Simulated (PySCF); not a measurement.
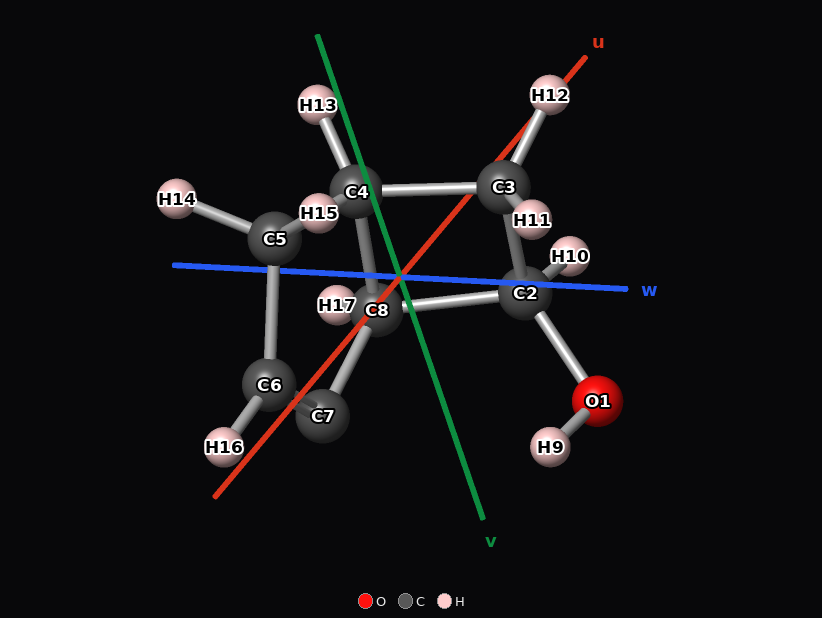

The lines u, v and w are the principal axes of the g tensor. Charge 0, doublet. The geometry was computed by an optimisation with GFN2-xTB. No frequency run is at hand to confirm it as a minimum. Method: UKS B3LYP, pcH-1 on C H O, non-relativistic, mean-field spin-orbit, GIAO (PySCF 2.14.0).

Along which axis does g lie farthest from the free-electron value?

Along u: the shift is −484 ppm.

Give the principal values and shifts.

| axis | g | shift (ppm) |
| --- | --- | --- |
| u | 2.00184 | −484 |
| v | 2.00224 | −78 |
| w | 2.00269 | 375 |

Cost: the PySCF run behind this (17 atoms in its input) took 76 s (wall time) on one thread of Arm Neoverse V1, with a peak memory of 0.95 GiB. The host was shared with other jobs, which can slow a run.
